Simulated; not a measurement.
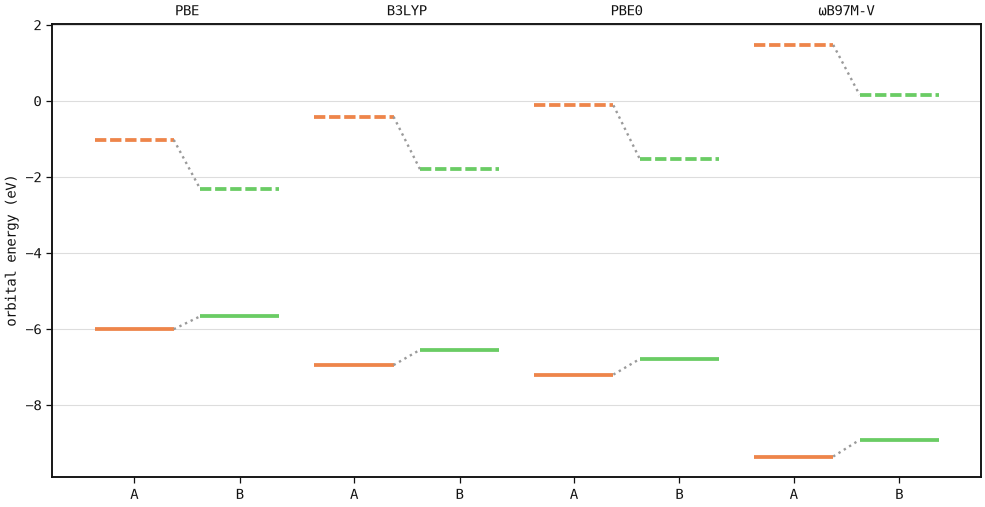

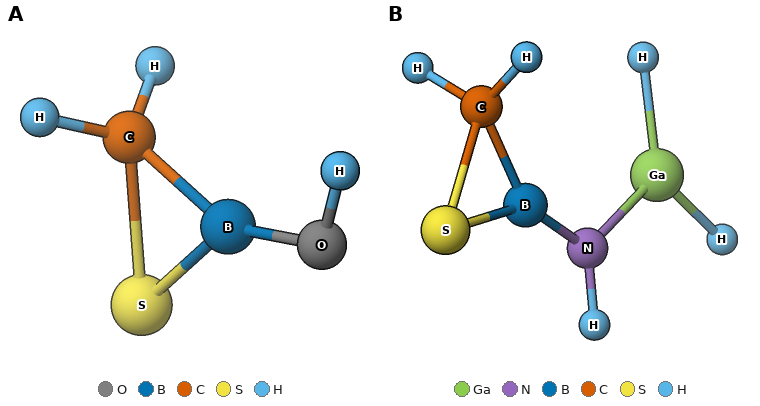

One change: A, CH₃BOS (SMILES OB1CS1), becomes B, CH₅BGaNS (SMILES [GaH2][NH]B1CS1). OH on B is replaced by GaNH₃ (bound through N). HOMO (solid) and LUMO (dashed) computed in def2-TZVPP at PBE0-D4/def2-TZVP geometries, both minima by their frequencies, gas phase. Empty levels above zero depend strongly on the basis.

Q: What does the change do to HOMO and LUMO?

A: PBE: the HOMO rises by 0.34 eV, the LUMO falls by 1.29 eV, and the separation goes from 4.98 to 3.35 eV. B3LYP: the HOMO rises by 0.40 eV, the LUMO falls by 1.38 eV, and the separation goes from 6.53 to 4.75 eV. PBE0: the HOMO rises by 0.41 eV, the LUMO falls by 1.41 eV, and the separation goes from 7.08 to 5.26 eV. ωB97M-V: the HOMO rises by 0.44 eV, the LUMO falls by 1.31 eV, and the separation goes from 10.83 to 9.08 eV.

Q: Do the functionals agree on the effect?

A: They agree on the direction for both levels; the HOMO shift lies between 0.34 and 0.44 eV and the LUMO shift between −1.41 and −1.29 eV, while the separations themselves differ by up to 5.8 eV between functionals.

Known limits of this run: one conformer of each flexible molecule.
